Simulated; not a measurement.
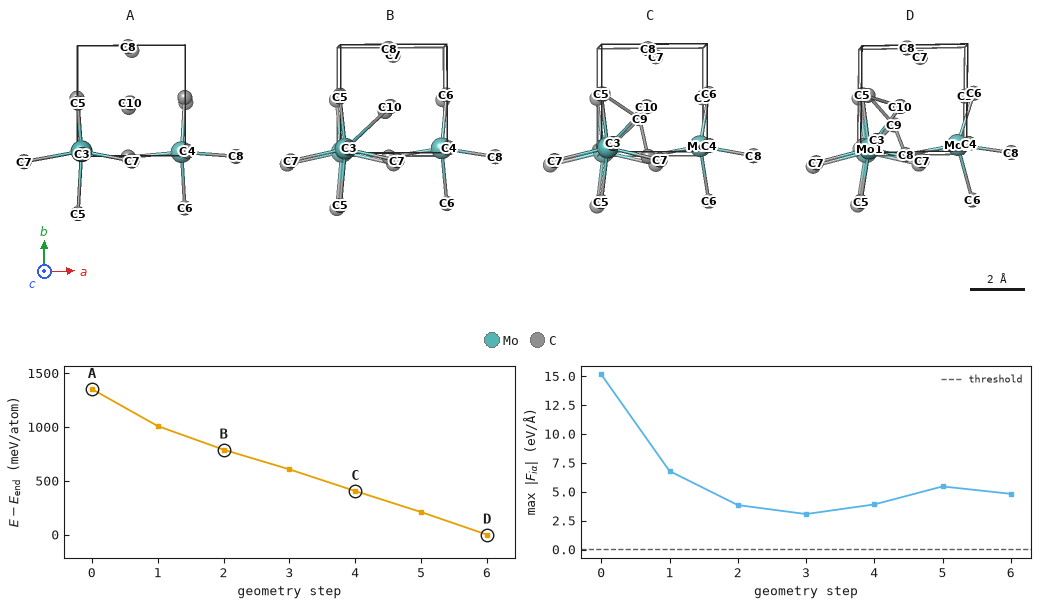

Frames of a relaxation of solid MoC4 (a generated structure, set up in P1) (coarse preliminary run), marked on the history of the run. The picture is a ball-and-stick view of the cell of the calculation, reduced to other axes, seen along the c axis. Lengths and directions refer to the drawn axes.

These are results of DFT PBE, scalar-relativistic, plane waves, PAW, not measurements. (plane-wave cutoff 420 eV; k-point mesh 6 × 6 × 4; occupations gaussian; smearing width 0.2 eV; no spin polarisation; cell and atoms relaxed; force threshold 0.025 eV/Å; at most 60 steps)

Question: Describe the path.

Answer: The run was cut off at its time limit before the relaxation converged, so the last structure is only a point on the way. C9 moves most relative to the cell: 1.06 Å along [−2 −2 1]. Largest moves by element: C 1.06 Å, Mo 0.37 Å. The volume changes by −6.9 %, with a 4.021 → 3.948 Å (−1.8 %), b 4.121 → 3.984 Å (−3.3 %), c 8.105 → 7.965 Å (−1.7 %), α 89.9° → 88.0°, β 89.5° → 87.8°, γ 89.6° → 88.1°. Among the contacts that change: Mo2–C9 3.350 → 2.059 Å, C3–C9 2.520 → 1.326 Å, C8–C9 2.667 → 1.592 Å, C5–C10 2.700 → 1.653 Å. New near contacts form: C3–C9 (2.52 → 1.33 Å), C5–C10 (2.70 → 1.65 Å), C6–C9 (2.58 → 1.62 Å), C8–C9 (2.67 → 1.59 Å). Bond angles that change, for instance: C6–Mo2–C8 97.7° → 117.3°, C3–Mo1–C5 84.7° → 103.8°, C6–Mo2–C6 159.1° → 141.4°. The space group stays P1 (No. 1). Over 6 geometry steps the energy falls by 1353 meV per atom. The largest force component goes from 15 to 4.8 eV/Å. Pressure: 8.45 GPa at the start and 4.84 GPa at the end. From step 0 to 2: C9 moves most (0.36 Å), volume −5.0 %, energy −563 meV per atom. From step 2 to 4: C9 moves most (0.37 Å), volume −2.0 %, energy −385 meV per atom. From step 4 to 6: C atoms move most (0.35 Å), energy −405 meV per atom.

Run time: the PBE cell relaxation behind this (10 atoms in its input) was stopped at its time limit after 7.1 min of wall time on one thread of Arm Neoverse V1, with a peak memory of 0.58 GiB. Launch command: `dft run input.yaml --threads 1 --pin off --max-ram 2048MiB --backend cpu --events-out ev --progress --plain --runs-dir out`. The host was shared, and the program was a development build.
